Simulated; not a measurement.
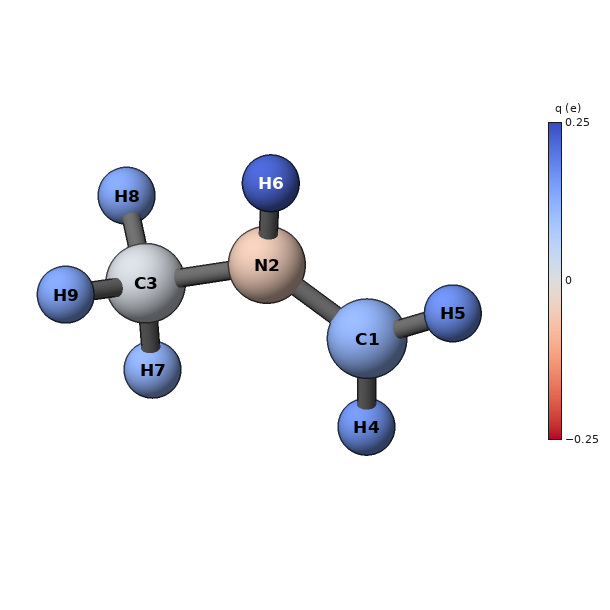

Atoms are coloured by their Mulliken charges. State: charge +1, singlet. The computed structure is the end point of a PBE-D4/def2-SVP optimisation. No frequency run is at hand to confirm it as a minimum. Method: RKS PBE-D4/def2-SVP.

Give the Mulliken charges atom by atom.

```json
{"atom": "C1", "value (e)": "0.11"}
{"atom": "N2", "value (e)": "−0.05"}
{"atom": "C3", "value (e)": "0.01"}
{"atom": "H4", "value (e)": "0.16"}
{"atom": "H5", "value (e)": "0.16"}
{"atom": "H6", "value (e)": "0.22"}
{"atom": "H7", "value (e)": "0.11"}
{"atom": "H8", "value (e)": "0.13"}
{"atom": "H9", "value (e)": "0.14"}
```

Mulliken values depend strongly on the basis set and can even reverse the polarity of a bond.

Time and hardware: the run behind this (9 atoms in its input) took 13 s of wall time on 2 threads of Arm Neoverse V1. The host was shared with other jobs. The program was a development build.
